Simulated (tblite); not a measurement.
# Geometry relaxation of C5H7F3O (part 1 of 4)

C5H7F3O, computed with GFN2-xTB geometry optimisation, gas phase (tblite 0.8.0).

It belongs to a series of runs on one base structure; here: ring closed by a new C-C bond.

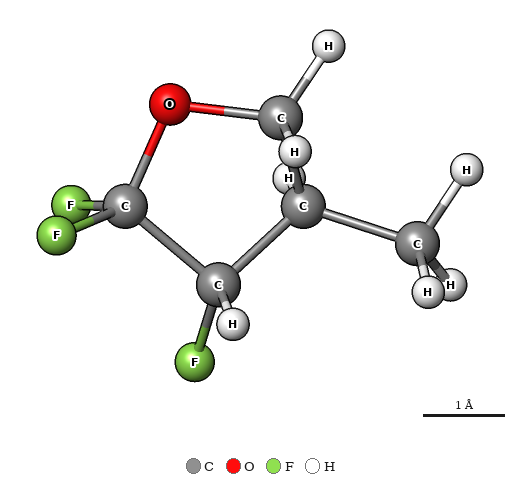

The starting structure (ball-and-stick view, seen at a tilt). Bond lengths as drawn: C–C 1.50 to 1.52 Å, C–F 1.37 to 1.40 Å, C–H 1.09 to 1.12 Å and C–O 1.40 Å.

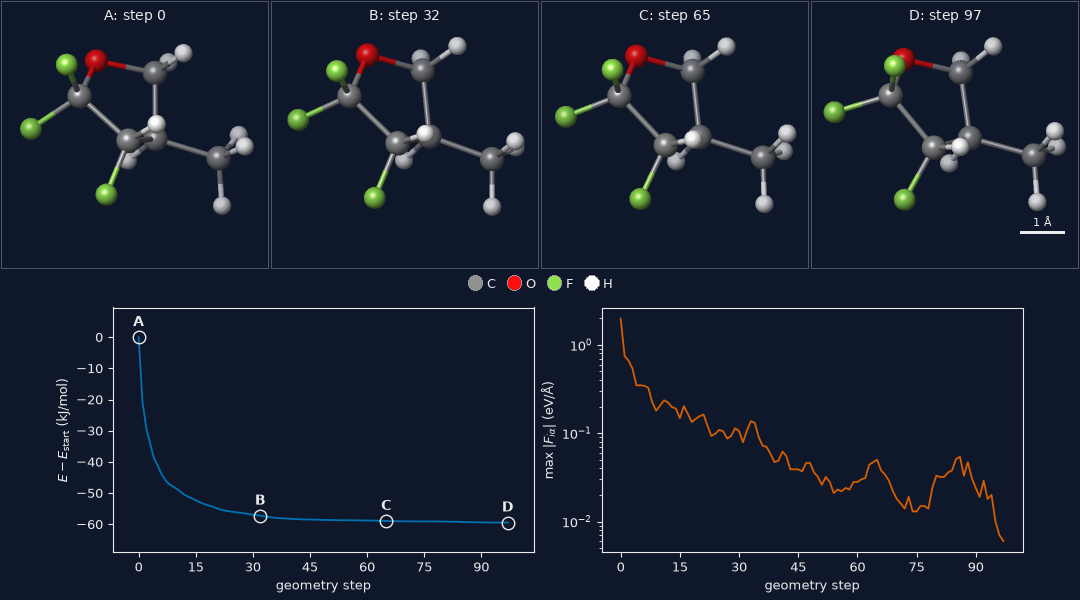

Frames of the relaxation (ball-and-stick view, seen at a tilt) above the curves, on which the letters mark them (steps are counted from 0).

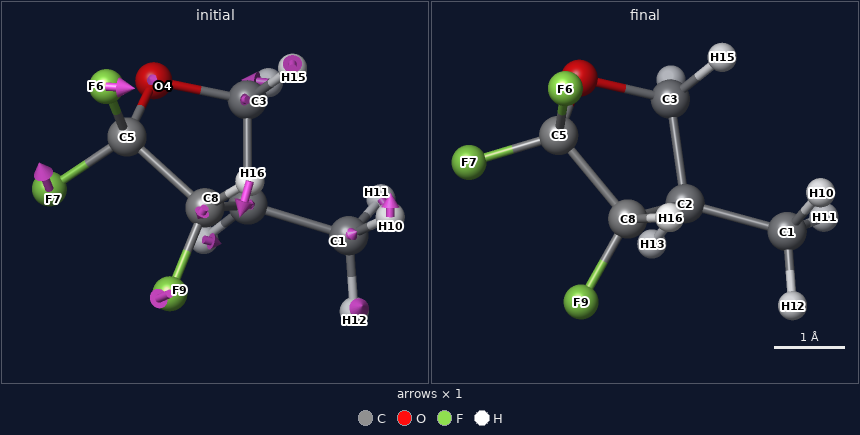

Before (left) and after (right) the relaxation, at one scale (ball-and-stick view, seen at a tilt). The pink arrows give the displacements, at true length. Over 97 geometry steps the energy falls by 59.5 kJ/mol. Largest force component: 2 eV/Å at the start, 0.006 eV/Å at the end. F9 moves most after the best rigid fit: 0.60 Å. By element the largest moves are F 0.60 Å, H 0.59 Å, C 0.24 Å, O 0.13 Å. Among the contacts that change: C5–F7 1.397 → 1.343 Å, O4–C5 1.398 → 1.354 Å, C2–C8 1.500 → 1.532 Å, C3–O4 1.396 → 1.427 Å. Among the angles that change: O4–C3–H14 114.1° → 106.9°, F7–C5–C8 105.6° → 112.8°, C1–C2–C3 106.8° → 113.8°. (Atoms are counted from 1 in the order of the input.)

The input and output of the run follow.

### The input
```
{"job": {"kind": "relax", "xc": "GFN2-xTB", "basis": "xTB"}, "charge": 0, "multiplicity": 1}
C      1.680700    -0.772100     0.324000
C      0.423600    -0.297600    -0.369000
C      0.401200     1.217100    -0.248700
O     -0.883800     1.478400    -0.727700
C     -1.732600     0.482700    -0.235800
F     -2.665700     0.964900     0.639500
F     -2.358600    -0.118500    -1.330700
C     -0.845100    -0.597200     0.373600
F     -1.350300    -1.855000     0.134400
H      1.649100    -0.716400     1.423700
H      2.497400    -0.094200    -0.008800
H      1.969400    -1.788200    -0.029400
H      0.354300    -0.604300    -1.408300
H      1.203100     1.660400    -0.853000
H      0.456400     1.472100     0.836800
H     -0.806700    -0.423200     1.468100
```

The first line tells a small driver script what to run in tblite; the rest is the geometry in Å.

Launch command:
```bash
OMP_NUM_THREADS=1 python <driver script> task.json out
```

### What the program printed
```
step      E/eV     max force
  0    -885.44688    2.073
  1    -885.65930    0.902
  2    -885.74904    0.756
  3    -885.79879    0.666
  4    -885.84861    0.430
  5    -885.87350    0.422
  6    -885.90157    0.363
  7    -885.92191    0.389
  8    -885.93507    0.281
  9    -885.94310    0.193
 10    -885.95088    0.228
 11    -885.96055    0.278
 12    -885.97021    0.290
 13    -885.97723    0.248
 14    -885.98277    0.222
 15    -885.98893    0.233
 16    -885.99524    0.236
 17    -886.00048    0.178
 18    -886.00457    0.137
 19    -886.00836    0.160
 20    -886.01296    0.195
 21    -886.01784    0.181
 22    -886.02152    0.132
 23    -886.02394    0.121
 24    -886.02597    0.128
 25    -886.02782    0.121
 26    -886.02944    0.115
 27    -886.03103    0.090
 28    -886.03288    0.118
 29    -886.03503    0.128
 30    -886.03705    0.106
 31    -886.03869    0.092
 32    -886.04034    0.112
 33    -886.04231    0.143
 34    -886.04442    0.145
 35    -886.04622    0.107
 36    -886.04752    0.077
 37    -886.04848    0.071
 38    -886.04933    0.071
 39    -886.05008    0.061
 40    -886.05068    0.059
 41    -886.05125    0.064
 42    -886.05187    0.066
 43    -886.05257    0.050
 44    -886.05290    0.043
 45    -886.05315    0.041
 46    -886.05339    0.047
 47    -886.05371    0.054
 48    -886.05402    0.052
 49    -886.05430    0.040
 50    -886.05453    0.035
 51    -886.05477    0.033
 52    -886.05500    0.035
 53    -886.05520    0.031
 54    -886.05534    0.025
 55    -886.05546    0.025
 56    -886.05558    0.025
 57    -886.05571    0.025
 58    -886.05585    0.029
 59    -886.05602    0.029
 60    -886.05620    0.032
 61    -886.05642    0.036
 62    -886.05670    0.040
 63    -886.05707    0.050
 64    -886.05751    0.051
 65    -886.05796    0.051
 66    -886.05834    0.042
 67    -886.05862    0.041
 68    -886.05885    0.032
 69    -886.05901    0.024
 70    -886.05911    0.022
 71    -886.05917    0.019
 72    -886.05922    0.016
 73    -886.05927    0.019
 74    -886.05932    0.018
 75    -886.05936    0.017
 76    -886.05939    0.016
 77    -886.05942    0.016
 78    -886.05947    0.018
 79    -886.05954    0.029
 80    -886.05967    0.036
 81    -886.05986    0.033
 82    -886.06008    0.035
 83    -886.06034    0.043
 84    -886.06066    0.049
 85    -886.06108    0.054
 86    -886.06152    0.070
 87    -886.06182    0.041
 88    -886.06211    0.069
 89    -886.06232    0.044
 90    -886.06257    0.031
 91    -886.06272    0.022
 92    -886.06287    0.029
 93    -886.06294    0.023
 94    -886.06299    0.022
 95    -886.06304    0.012
 96    -886.06306    0.010
 97    -886.06307    0.008
```

### Trajectory as extended XYZ (Å, eV, eV/Å), 50 of the 98 frames kept, from step=0 to step=97
```
16
Properties=species:S:1:pos:R:3:forces:R:3 step=0 energy=-885.44688
C     1.6807   -0.7721    0.3240    1.5050  -0.6540  -0.5790
C     0.4236   -0.2976   -0.3690    1.5050  -0.1160   1.3550
C     0.4012    1.2171   -0.2487    0.2840  -0.5930   0.2130
O    -0.8838    1.4784   -0.7277   -1.9850   0.5330   0.2710
C    -1.7326    0.4827   -0.2358   -0.1440   0.1840  -1.3720
F    -2.6657    0.9649    0.6395    0.4360  -0.2610  -1.0090
F    -2.3586   -0.1185   -1.3307   -0.1430   1.0520   1.0810
C    -0.8451   -0.5972    0.3736   -0.6900  -0.5930   0.3490
F    -1.3503   -1.8550    0.1344    0.1600   0.4370   0.2630
H     1.6491   -0.7164    1.4237   -0.2080  -0.1940  -0.6070
H     2.4974   -0.0942   -0.0088   -0.3040  -0.5050   0.2790
H     1.9694   -1.7882   -0.0294   -0.2840   0.5950   0.6070
H     0.3543   -0.6043   -1.4083   -0.0130  -0.1220  -0.0520
H     1.2031    1.6604   -0.8530   -0.6220   0.3390   0.1780
H     0.4564    1.4721    0.8368    0.3110   0.2670  -0.6410
H    -0.8067   -0.4232    1.4681    0.1920  -0.3700  -0.3360
16
Properties=species:S:1:pos:R:3:forces:R:3 step=2 energy=-885.74904
C     1.7240   -0.7880    0.3167    0.0170   0.0350   0.0850
C     0.4584   -0.3059   -0.3367   -0.0690  -0.0990   0.0180
C     0.3989    1.2031   -0.2460   -0.3030   0.0720  -0.1510
O    -0.9309    1.4946   -0.7145    0.2400   0.2010   0.2320
C    -1.7325    0.4849   -0.2724    0.1640  -0.0650   0.1650
F    -2.6557    0.9572    0.6062   -0.1540  -0.0530  -0.3320
F    -2.3716   -0.0851   -1.3027   -0.6630   0.2720  -0.2410
C    -0.8563   -0.6070    0.3787    0.2760   0.0860  -0.1640
F    -1.3480   -1.8473    0.1425   -0.0770  -0.1350   0.0820
H     1.6440   -0.7249    1.4009    0.0410  -0.1980  -0.0860
H     2.4965   -0.1080   -0.0019    0.5360   0.0020  -0.0290
H     1.9639   -1.7798   -0.0116    0.1540  -0.4800   0.1410
H     0.3561   -0.6063   -1.3986    0.1490  -0.0370   0.4740
H     1.1797    1.6739   -0.8479   -0.5050   0.2920  -0.0040
H     0.4676    1.4837    0.8157    0.1870   0.3030  -0.2110
H    -0.8017   -0.4363    1.4601    0.0070  -0.1960   0.0220
16
Properties=species:S:1:pos:R:3:forces:R:3 step=4 energy=-885.84861
C     1.7488   -0.7960    0.3151   -0.1590   0.0070  -0.0310
C     0.4719   -0.3125   -0.3203   -0.1270   0.2290  -0.1610
C     0.3819    1.2018   -0.2520    0.1110   0.2140   0.0560
O    -0.9402    1.5125   -0.6939    0.2610  -0.2120  -0.0140
C    -1.7268    0.4832   -0.2828   -0.2530   0.0120   0.1490
F    -2.6624    0.9501    0.5713   -0.3130   0.0380   0.2420
F    -2.4185   -0.0498   -1.3039   -0.1620   0.0890  -0.3090
C    -0.8472   -0.6097    0.3727   -0.0250  -0.0600  -0.0260
F    -1.3510   -1.8511    0.1515   -0.0020  -0.1040  -0.0410
H     1.6450   -0.7419    1.3881    0.1640  -0.1010   0.2900
H     2.5302   -0.1170    0.0004    0.3480  -0.1420   0.0000
H     1.9710   -1.8044    0.0074    0.1460  -0.2290   0.0510
H     0.3672   -0.6116   -1.3662    0.1430  -0.1700  -0.0390
H     1.1358    1.7008   -0.8485   -0.1830   0.2490  -0.2990
H     0.4855    1.5098    0.7927    0.0930   0.2190   0.1030
H    -0.7988   -0.4553    1.4570   -0.0410  -0.0390   0.0270
16
Properties=species:S:1:pos:R:3:forces:R:3 step=6 energy=-885.90157
C     1.7585   -0.8024    0.3142    0.0610  -0.0920   0.1150
C     0.4765   -0.3040   -0.3171    0.1240   0.0350   0.0150
C     0.3798    1.2129   -0.2513    0.1850   0.0700   0.0600
O    -0.9378    1.5101   -0.6823   -0.2790  -0.1720  -0.0700
C    -1.7400    0.4828   -0.2832   -0.2280   0.0080  -0.0190
F    -2.6848    0.9476    0.5647   -0.1180  -0.0040   0.2580
F    -2.4543   -0.0199   -1.3202    0.2230   0.1090   0.0080
C    -0.8467   -0.6146    0.3679   -0.2370   0.0060   0.0110
F    -1.3518   -1.8594    0.1539    0.0980  -0.0170  -0.1120
H     1.6566   -0.7587    1.3950    0.1810  -0.0210   0.0730
H     2.5694   -0.1354    0.0033   -0.0730  -0.3440   0.0920
H     1.9830   -1.8293    0.0233   -0.0280   0.1950   0.0390
H     0.3831   -0.6256   -1.3514    0.0940  -0.0840  -0.2550
H     1.0976    1.7341   -0.8692   -0.0100   0.1530  -0.3170
H     0.5031    1.5402    0.7852    0.0680   0.1260   0.1410
H    -0.7997   -0.4696    1.4558   -0.0620   0.0320  -0.0390
16
Properties=species:S:1:pos:R:3:forces:R:3 step=8 energy=-885.93507
C     1.7651   -0.8108    0.3221    0.0070  -0.0540   0.1290
C     0.4835   -0.2970   -0.3165    0.0800  -0.0860   0.0700
C     0.3857    1.2260   -0.2498   -0.0660  -0.0330  -0.0900
O    -0.9470    1.4998   -0.6771   -0.1980   0.1000   0.0580
C    -1.7604    0.4823   -0.2805    0.0440  -0.0070   0.0120
F    -2.7079    0.9451    0.5758    0.0790  -0.0970   0.0770
F    -2.4680    0.0058   -1.3335    0.1740   0.0270   0.1330
C    -0.8566   -0.6161    0.3634   -0.0210   0.0350  -0.0350
F    -1.3466   -1.8672    0.1480    0.1130   0.0380  -0.1350
H     1.6763   -0.7717    1.4057    0.1080   0.0280   0.0140
H     2.5944   -0.1678    0.0103   -0.1520  -0.2240   0.0760
H     1.9900   -1.8382    0.0358   -0.1280   0.1400  -0.0030
H     0.4009   -0.6389   -1.3531    0.0820   0.0920  -0.0400
H     1.0688    1.7657   -0.9022   -0.0650  -0.0330  -0.0960
H     0.5194    1.5692    0.7872    0.0320   0.0180  -0.1000
H    -0.8050   -0.4773    1.4530   -0.0880   0.0540  -0.0720
16
Properties=species:S:1:pos:R:3:forces:R:3 step=10 energy=-885.95088
C     1.7643   -0.8167    0.3335   -0.1330   0.0240   0.0370
C     0.4886   -0.2971   -0.3140   -0.0830   0.0670  -0.0040
C     0.3843    1.2305   -0.2549   -0.1090   0.0020  -0.0840
O    -0.9595    1.5012   -0.6712    0.0920   0.1580   0.1360
C    -1.7661    0.4821   -0.2762    0.1260   0.0210   0.0720
F    -2.7131    0.9377    0.5881    0.0900  -0.1230   0.0220
F    -2.4622    0.0157   -1.3326   -0.0340  -0.0790   0.0110
C    -0.8606   -0.6146    0.3591    0.1520   0.0000  -0.0440
F    -1.3371   -1.8683    0.1357    0.0570   0.0130  -0.1200
H     1.6918   -0.7748    1.4143    0.0110   0.0220   0.1160
H     2.5962   -0.1943    0.0174    0.0430   0.0250  -0.0110
H     1.9845   -1.8350    0.0397   -0.1300  -0.1410  -0.0140
H     0.4140   -0.6383   -1.3565    0.0780   0.1080   0.1200
H     1.0533    1.7754   -0.9228   -0.1050  -0.1080  -0.0060
H     0.5276    1.5817    0.7816    0.0130  -0.0160  -0.2060
H    -0.8136   -0.4761    1.4476   -0.0700   0.0270  -0.0260
16
Properties=species:S:1:pos:R:3:forces:R:3 step=12 energy=-885.97021
C     1.7571   -0.8242    0.3513   -0.0390   0.0560  -0.0560
C     0.4925   -0.2915   -0.3084   -0.0680   0.1710  -0.0450
C     0.3754    1.2365   -0.2677    0.0360   0.0840   0.0080
O    -0.9742    1.5161   -0.6516    0.1590   0.0370   0.1080
C    -1.7651    0.4836   -0.2681    0.0230   0.0100   0.0110
F    -2.7121    0.9167    0.6056    0.0280  -0.1000   0.0440
F    -2.4571    0.0248   -1.3285   -0.1260  -0.1090  -0.0710
C    -0.8563   -0.6134    0.3504    0.0890  -0.0160  -0.0070
F    -1.3190   -1.8682    0.1091    0.0070  -0.0090  -0.0850
H     1.7128   -0.7777    1.4335   -0.1240   0.0070   0.0780
H     2.6014   -0.2296    0.0268    0.1250   0.1800  -0.0640
H     1.9646   -1.8409    0.0459   -0.1780  -0.2230   0.0540
H     0.4383   -0.6293   -1.3522    0.0280   0.0300   0.1060
H     1.0232    1.7809   -0.9526   -0.0040  -0.0950  -0.0580
H     0.5411    1.5986    0.7572    0.0390   0.0230  -0.0630
H    -0.8303   -0.4735    1.4379    0.0040  -0.0450   0.0420
16
Properties=species:S:1:pos:R:3:forces:R:3 step=14 energy=-885.98277
C     1.7544   -0.8279    0.3613    0.0830   0.0220  -0.0410
C     0.4955   -0.2793   -0.3041    0.0780   0.0350   0.0200
C     0.3715    1.2455   -0.2763    0.1110   0.0580   0.0490
O    -0.9806    1.5291   -0.6302   -0.0430  -0.0690   0.0030
C    -1.7641    0.4845   -0.2640   -0.0550  -0.0430  -0.0360
F    -2.7104    0.8949    0.6189   -0.0200  -0.0550   0.0500
F    -2.4622    0.0291   -1.3279   -0.0120  -0.0210   0.0070
C    -0.8499   -0.6134    0.3437   -0.0480   0.0040   0.0150
F    -1.3049   -1.8685    0.0850    0.0240   0.0120  -0.0540
H     1.7205   -0.7806    1.4488   -0.1560   0.0240  -0.0930
H     2.6128   -0.2476    0.0309   -0.0070   0.0690  -0.0200
H     1.9384   -1.8566    0.0564   -0.1900   0.0120   0.1150
H     0.4582   -0.6219   -1.3425   -0.0240  -0.0130  -0.0310
H     0.9991    1.7821   -0.9799    0.1120  -0.0310  -0.1220
H     0.5557    1.6157    0.7360    0.0960   0.0920   0.1130
H    -0.8416   -0.4764    1.4327    0.0500  -0.0950   0.0260
16
Properties=species:S:1:pos:R:3:forces:R:3 step=16 energy=-885.99524
C     1.7553   -0.8280    0.3671    0.0110   0.0000   0.0100
C     0.5022   -0.2643   -0.2999    0.0740  -0.1020   0.0300
C     0.3758    1.2589   -0.2811    0.0390  -0.0170   0.0250
O    -0.9865    1.5367   -0.6093   -0.1100  -0.0720  -0.0640
C    -1.7655    0.4818   -0.2610   -0.0160  -0.0510   0.0200
F    -2.7094    0.8689    0.6357   -0.0420  -0.0090  -0.0100
F    -2.4680    0.0287   -1.3270    0.0850   0.0730   0.0910
C    -0.8450   -0.6130    0.3381   -0.0340  -0.0110   0.0060
F    -1.2895   -1.8677    0.0570    0.0490   0.0130  -0.0170
H     1.7130   -0.7798    1.4563   -0.0990   0.0760  -0.1440
H     2.6229   -0.2561    0.0322   -0.1040  -0.1140   0.0330
H     1.8965   -1.8718    0.0752   -0.0710   0.2030   0.0970
H     0.4744   -0.6145   -1.3348   -0.0560   0.0040  -0.0940
H     0.9869    1.7778   -1.0140    0.0880   0.0070  -0.0320
H     0.5772    1.6382    0.7242    0.1210   0.1200   0.0780
H    -0.8480   -0.4870    1.4301    0.0650  -0.1190  -0.0260
16
Properties=species:S:1:pos:R:3:forces:R:3 step=18 energy=-886.00457
C     1.7520   -0.8253    0.3706   -0.1110   0.0350   0.0180
C     0.5071   -0.2575   -0.2985   -0.0580  -0.0190  -0.0480
C     0.3818    1.2675   -0.2825   -0.0410  -0.0390  -0.0100
O    -0.9914    1.5371   -0.5994    0.0400  -0.0040  -0.0160
C    -1.7656    0.4772   -0.2557    0.0480   0.0070   0.0690
F    -2.7096    0.8504    0.6486   -0.0300   0.0210  -0.0480
F    -2.4651    0.0271   -1.3218    0.0330   0.0600   0.0410
C    -0.8413   -0.6136    0.3351    0.0450  -0.0460  -0.0070
F    -1.2763   -1.8665    0.0355    0.0270  -0.0440  -0.0030
H     1.6983   -0.7717    1.4546   -0.0470   0.1150   0.0120
H     2.6221   -0.2639    0.0333   -0.0230  -0.1340   0.0190
H     1.8614   -1.8713    0.0924    0.0610   0.0610   0.0250
H     0.4800   -0.6074   -1.3357   -0.0550   0.0300  -0.0400
H     0.9886    1.7702   -1.0368   -0.0240   0.0060   0.1000
H     0.5979    1.6580    0.7208    0.0670   0.0650  -0.0970
H    -0.8476   -0.5013    1.4280    0.0680  -0.1140  -0.0160
16
Properties=species:S:1:pos:R:3:forces:R:3 step=20 energy=-886.01296
C     1.7415   -0.8215    0.3760   -0.0790   0.0140   0.0090
C     0.5082   -0.2527   -0.3004   -0.0950   0.0780  -0.0820
C     0.3841    1.2728   -0.2849   -0.0320   0.0140  -0.0280
O    -0.9946    1.5373   -0.5907    0.1180   0.0530   0.0850
C    -1.7633    0.4739   -0.2460    0.0250   0.0480   0.0280
F    -2.7131    0.8355    0.6570    0.0190   0.0480  -0.0120
F    -2.4602    0.0329   -1.3142   -0.0370  -0.0160  -0.0590
C    -0.8360   -0.6181    0.3315    0.0240  -0.0450  -0.0100
F    -1.2616   -1.8696    0.0155   -0.0080  -0.0750  -0.0140
H     1.6833   -0.7556    1.4554   -0.0410   0.1300   0.1400
H     2.6209   -0.2850    0.0366    0.0780  -0.0230  -0.0240
H     1.8355   -1.8667    0.1106    0.0840  -0.1410  -0.0060
H     0.4820   -0.5993   -1.3402   -0.0430   0.0320   0.0020
H     0.9853    1.7663   -1.0512   -0.0650   0.0060   0.0960
H     0.6225    1.6824    0.7091   -0.0210  -0.0340  -0.1560
H    -0.8421   -0.5238    1.4245    0.0730  -0.0880   0.0280
16
Properties=species:S:1:pos:R:3:forces:R:3 step=22 energy=-886.02152
C     1.7282   -0.8194    0.3860    0.0560  -0.0490   0.0170
C     0.5081   -0.2423   -0.3044    0.0110   0.0110  -0.0150
C     0.3840    1.2816   -0.2912    0.0160   0.0190  -0.0240
O    -0.9975    1.5438   -0.5693   -0.0040   0.0510   0.1220
C    -1.7609    0.4727   -0.2339   -0.0400   0.0220  -0.0350
F    -2.7170    0.8172    0.6672    0.0570   0.0740   0.0440
F    -2.4594    0.0445   -1.3084   -0.0060  -0.0390  -0.0780
C    -0.8293   -0.6264    0.3250   -0.0450  -0.0050  -0.0110
F    -1.2417   -1.8781   -0.0132   -0.0250  -0.0150  -0.0250
H     1.6656   -0.7296    1.4658   -0.0230   0.1070   0.0530
H     2.6278   -0.3193    0.0413    0.0280   0.0350  -0.0160
H     1.8063   -1.8719    0.1368    0.0320  -0.1080   0.0450
H     0.4864   -0.5876   -1.3436   -0.0290   0.0140  -0.0230
H     0.9692    1.7672   -1.0705   -0.0140   0.0350  -0.0410
H     0.6551    1.7154    0.6813   -0.0740  -0.1030  -0.0280
H    -0.8324   -0.5588    1.4201    0.0590  -0.0480   0.0120
```

Cost: the GFN2-xTB geometry optimisation behind this (16 atoms in its input) took 0.96 s (wall time) on one thread of Arm Neoverse N1, with a peak memory of 0.18 GiB. The host was shared with other jobs, which can slow a run.
